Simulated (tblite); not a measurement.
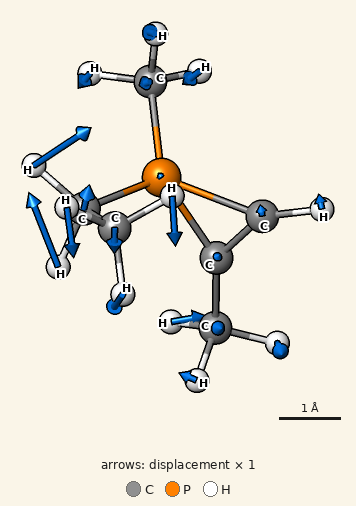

This is a relaxation of C6H12P (charge +1). The starting structure is drawn; blue arrows show the displacements, at their true length. The two geometries are superimposed by the best rigid fit.

Style: ball-and-stick. Shown from a free direction.

All numbers below come from GFN2-xTB geometry optimisation, gas phase (tblite 0.8.0). 

**Atoms of which element are displaced furthest, and by how much?**

Hydrogen: up to 1.42 Å, against 0.50 Å for carbon.

**What happened in the run?**

The atom that moves furthest after the best rigid fit is an H atom (1.42 Å). Largest moves by element: H 1.42 Å, C 0.50 Å, P 0.11 Å. Near-neighbour distances that change, for instance: C–C 1.512 → 1.457 Å, C–H 1.139 → 1.090 Å, C–P 1.796 → 1.837 Å, C–H 1.105 → 1.069 Å. Among the angles between lasting bonds that change: C–C–H 102.5° → 110.7°, C–P–C 114.7° → 121.5°, H–C–H 115.9° → 109.2°. Groups turn about C–P by about 65°, C–C by about 40°, C–C by about 30°. After 201 geometry steps the energy has fallen by 13.5 kcal/mol. The run took 2.2 s on 1 thread of Arm Neoverse N1, on a shared host.
